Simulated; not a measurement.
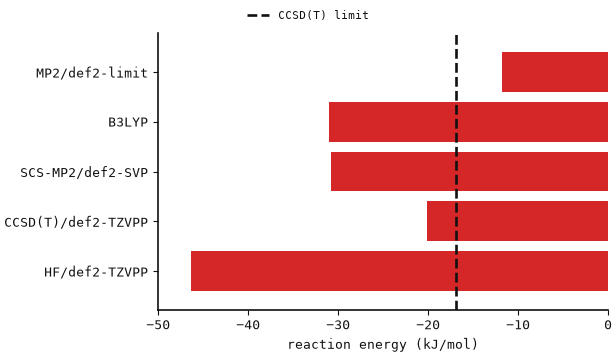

Electronic reaction energy of CH₅ClOSi (O[SiH2]CCl) + H₂ ([H][H]) → SiH₄O (O[SiH3]) + CH₃Cl (CCl) (SMILES in brackets) at several levels (functionals in def2-TZVPP unless a basis is named), isolated molecules at PBE0-D4 triple-zeta geometries, minima by their frequencies, no zero-point or thermal terms. The line is frozen-core CCSD(T) at the basis limit (MP2 extrapolated from triple and quadruple zeta, plus CCSD(T) less MP2 in a smaller set). The distance of SCS-MP2/def2-SVP and CCSD(T)/def2-TZVPP to the limit includes basis error.

### What range do the values span, the line included?

From −46.3 kJ/mol (HF/def2-TZVPP) to −11.8 kJ/mol (MP2/def2-limit).

### Which level comes closest to the line (CCSD(T) limit), and which misses most?

Closest CCSD(T)/def2-TZVPP (−20.1 kJ/mol), against −16.9 kJ/mol; farthest HF/def2-TZVPP (−46.3 kJ/mol).

Known limits of this run: one conformer of each flexible molecule.
